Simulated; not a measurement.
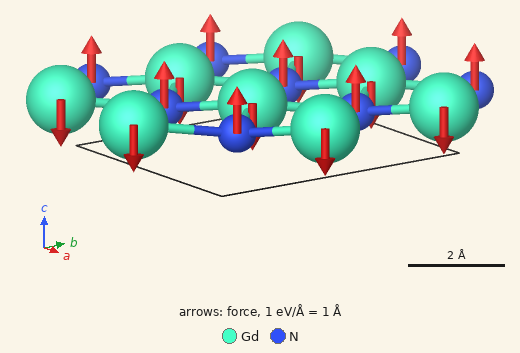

Starting geometry of a slab of composition GdN (coarse preliminary run) with the computed forces as red arrows. The picture is a ball-and-stick view of the 2 × 2 repeat of the cell, outlined in the plane, without the vacuum, seen slightly off an axis.

Theory: DFT PBE+D3(BJ), scalar-relativistic, plane waves, PAW.

Input file:
```yaml
crystal:
  lattice:
    - [4.0392, 0.0, 0.0]
    - [-2.0196, 3.498049811, 0.0]
    - [0.0, 0.0, 28.0]
  atoms:
    - { symbol: Gd, position: [0.3333333333, 0.6666666667, 0.5053571429], spin: 7.47 }
    - { symbol: "N", position: [0.6666666667, 0.3333333333, 0.4946428571] }
  periodic: [true, true, false]
basis:
  ecutwfc: 420
kpoints:
  mp_grid: { grid: [6, 6, 1] }
hamiltonian:
  xc: pbe
  dispersion: d3bj
scf:
  occupations: { method: gaussian, width: 0.1 }
  lower_state_search: "off"
output:
  forces: true
  stress: true
  eigenvalues: true
  populations: true
magnetization:
  spin_polarized: true
relax:
  adjacent_minimum: "off"
  f_tol: 0.05
  max_steps: 80
  cell: { stress_2d_tol: 0.02 }
```

Run as
```bash
dft run input.yaml --threads 4 --pin off --max-ram 10240MiB --backend cpu --events-out ev --progress --plain --runs-dir out
```

What follows when this structure is relaxed?

Answer. It isn't relaxed: the largest force vector, on Gd atoms, is 1.00 eV/Å. The atoms end up moving mostly along the starting forces (cosine between the two patterns 1.00). The largest moves relative to the cell and the layer's centre, 0.15 Å, are those of Gd1 and N2. Gd1 goes along the normal (−c). Largest moves by element: Gd 0.15 Å, N 0.15 Å. In the plane the drawn cell goes a 8.078 → 7.692 Å (−4.8 %), b 8.078 → 7.692 Å (−4.8 %). Among the contacts that change: Gd1–N2 2.351 → 2.220 Å. After 4 accepted moves (6 points after the start) the energy has fallen by 0.379 eV per cell of the calculation. Largest force component: 1 eV/Å at the start, under 0.0001 eV/Å at the end. At 2 points the geometry stayed and the basis and grid were re-selected for the new cell (energy shift of 3.8 meV per cell of the calculation at most each time).

Time and hardware: the PBE+D3(BJ) cell relaxation behind this (2 atoms in its input) took 28 s on 4 threads of Arm Neoverse V1, with a peak memory of 0.69 GiB. The host was shared, so the time is rough. The program was a development build.
